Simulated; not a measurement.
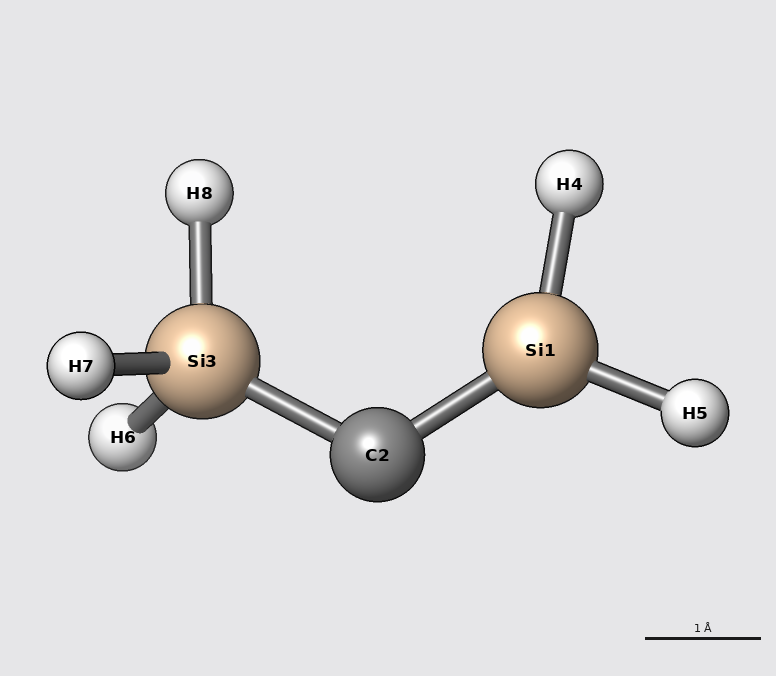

The species has charge −1 and is a spin singlet. Computed geometry: PBE0-D4/def2-TZVPD optimisation. No frequency run is at hand to confirm it as a minimum.

How are the neighbours of atom 3 arranged?

Answer. Si3 has 4 neighbours (C2 at 1.80, H6 at 1.51, H7 at 1.51, H8 at 1.52 Å); the arrangement is tetrahedral.

What is the geometry at Si1?

Answer. Si1 has 3 neighbours (C2 at 1.69, H4 at 1.52, H5 at 1.50 Å); the arrangement is trigonal planar.

Describe the coordination of atom 2.

Answer. C2 has 2 neighbours (Si1 at 1.69, Si3 at 1.80 Å); the arrangement is bent.

Run time: the PBE0-D4/def2-TZVPD run behind this (8 atoms in its input) needed 32 s on 2 threads of Arm Neoverse V1. The host was shared, and the program was a development build.
